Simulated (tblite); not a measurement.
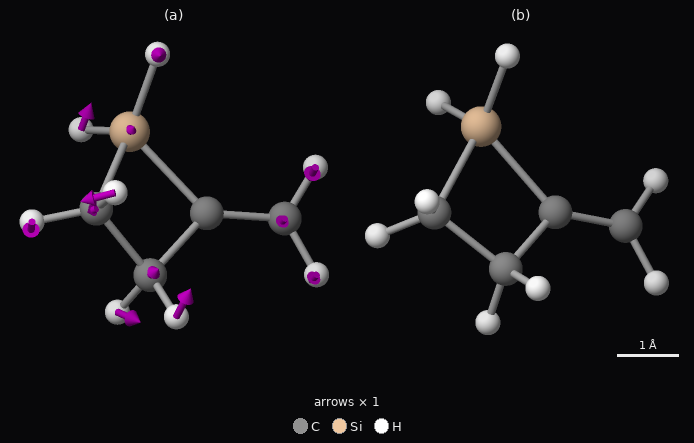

The structure of C$_{4}$H$_{8}$Si before (left) and after (right) a relaxation, at one scale. The purple arrows give the displacements, at their true length.

The picture is a ball-and-stick view, seen at a tilt.

The calculation used GFN2-xTB geometry optimisation, gas phase in tblite. 

### What changed between the two?

The largest move after the best rigid fit is that of an H atom, 0.65 Å. Largest moves by element: H 0.65 Å, C 0.28 Å, Si 0.16 Å. Near-neighbour distances that change, for instance: C–Si 1.881 → 1.918 Å, C–C 1.352 → 1.321 Å, C–Si 1.868 → 1.893 Å, C–C 1.569 → 1.545 Å. Bond angles that change, for instance: H–Si–H 117.8° → 110.9°, C–C–C 92.8° → 98.9°, C–C–H 116.9° → 112.1°. Among other motions, torsion angles change about C–C by about 25°, C–C by about 25°, C–Si by about 20°. Over 59 geometry steps the energy falls by 0.252 eV. The run took 0.45 s on 1 thread of Arm Neoverse N1, on a shared host.
